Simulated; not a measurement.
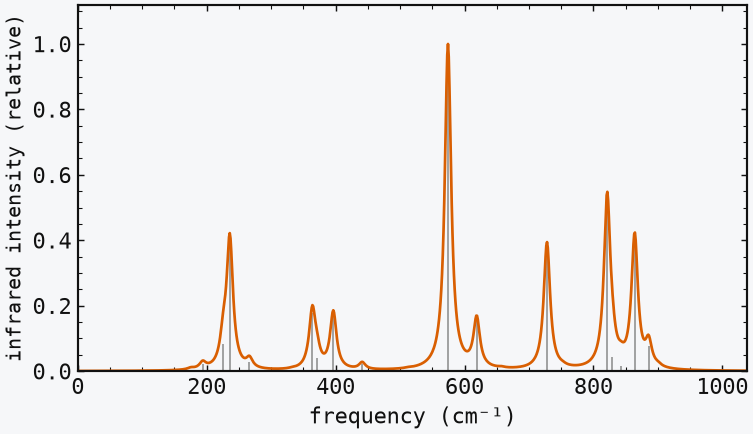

Infrared spectrum of the zone-centre phonons for Si₃GeO₈, space group Pmm2 (No. 25) (cell built by us, not taken from a database). Lines are broadened by Lorentzians of 12 cm⁻¹ full width; the spectrum is scaled to its strongest line. These are zero-field (TO) frequencies; inactive modes don't show. Modes with imaginary frequency are left out of the spectrum.

One mode is imaginary, the softest at 78.4i cm⁻¹, so the structure is dynamically unstable. The strongest infrared line is at 574.3 cm⁻¹, followed by 821.2 (52 % of it), 864.0 (41 % of it) and 235.8 (40 % of it).

How it was computed, with an electronic-structure code: perturbation theory at the zone centre of a relaxed insulator, optical modes (intensities summed over a level), dielectric tensors and Born charges, a negative frequency is imaginary, spin-unpolarised plane waves. Level: PBEsol.

periodic directions 3; potentials PAW; wave cutoff 420 eV; k mesh 6×4×4.

Structure:
```xyz
12
Lattice="3.4393 0.0000 0.0000 0.0000 5.5100 0.0000 0.0000 0.0000 6.4406" Properties=species:S:1:pos:R:3 pbc="T T T"
Ge    1.7197    0.0000    3.6301
Si    0.0000    4.1194   -0.5294
O     1.7197    4.0109    2.7654
O     0.0000    0.0000    0.3822
O     0.0000    0.0000    4.3917
O     1.7197    4.0658    5.3436
Si    1.7197    2.7550    3.8631
Si    0.0000    1.3905   -0.5294
O     1.7197    1.4991    2.7654
O     0.0000    2.7550    0.4063
O     0.0000    2.7550    4.3701
O     1.7197    1.4441    5.3436
```

Caveats: empty bands loosely converged; reference bands not vouched for.

Cost: the PBEsol phonon run behind this took 40 s of wall time on one NVIDIA H100 GPU, with 2 threads of AMD EPYC 7R13 (Zen 3). The host was shared, and the program was a development build.
